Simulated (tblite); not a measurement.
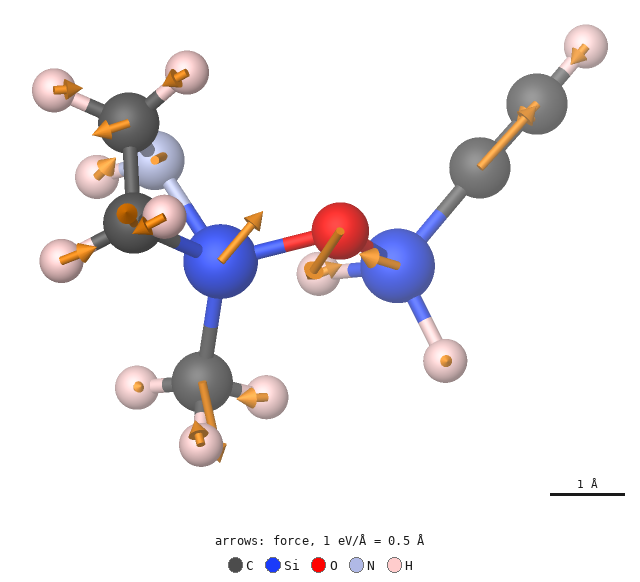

Starting geometry of C$_{5}$H$_{11}$NOSi$_{2}$ with the computed forces as orange arrows. A ball-and-stick model, seen at a tilt.

Theory: GFN2-xTB geometry optimisation, gas phase (tblite). 

### Is this structure relaxed? If not, where do the atoms go?

It isn't relaxed: the largest force vector, on a C atom, is 3.38 eV/Å. The final displacements have little in common with the starting forces (cosine between the two patterns 0.16). The atom that moves furthest after the best rigid fit is an H atom (2.47 Å). By element the largest moves are H 2.47 Å, O 1.73 Å, C 1.72 Å, Si 0.62 Å, N 0.43 Å. Some distances before and after: Si–Si 2.747 → 3.142 Å, O–Si 1.737 → 1.626 Å, C–Si 1.833 → 1.910 Å, O–Si 1.693 → 1.630 Å. Among the angles between lasting bonds that change: Si–O–Si 106.4° → 149.6°, Si–N–H 116.5° → 139.4°, O–Si–C 113.1° → 104.8°. Among other motions, torsion angles change about O–Si by about 145°, O–Si by about 140°, C–Si by about 30°. The energy falls by 38.9 kcal/mol in 282 geometry steps.

Cost: the GFN2-xTB geometry optimisation behind this (20 atoms in its input) needed 5 s (wall time) on one thread of Arm Neoverse N1, with a peak memory of 0.18 GiB. The host was shared with other jobs.
